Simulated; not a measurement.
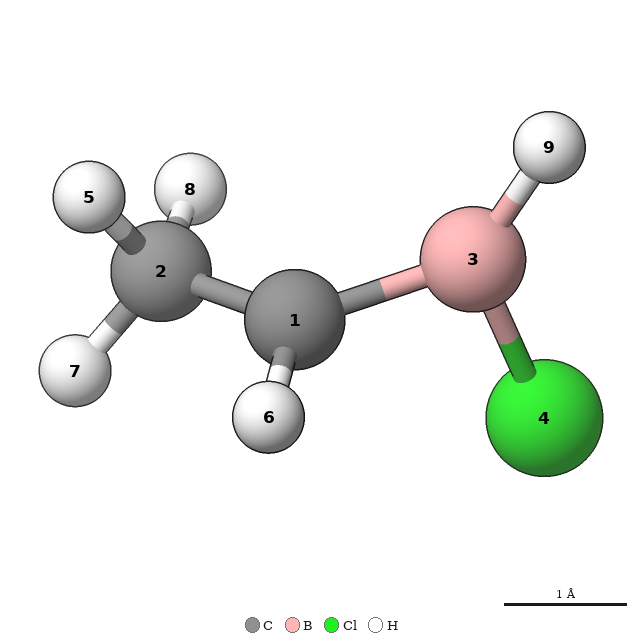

The view is orthographic, and the bar gives the scale. The species has charge +1 and is a spin singlet. The computed structure is the end point of a PBE-D4/def2-SVP optimisation. No frequency run is at hand to confirm it as a minimum.

Give an XYZ file in the frame of the picture: x to the right, y up, z towards the viewer, origin at the mean of the atomic positions.

```xyz
9
C2H5BCl
C    0.01  -0.26   0.41
C   -1.09   0.14  -0.44
B    1.47   0.23   0.37
Cl   2.06  -1.07  -0.65
H   -1.68   0.74   0.32
H   -0.21  -1.06   1.15
H   -1.80  -0.68  -0.70
H   -0.85   0.81  -1.28
H    2.10   1.15   0.82
```

Cost: the calculation behind this (9 atoms in its input) took 28 s on 2 threads of AMD EPYC 7B13. The host was shared, and the program was a development build.
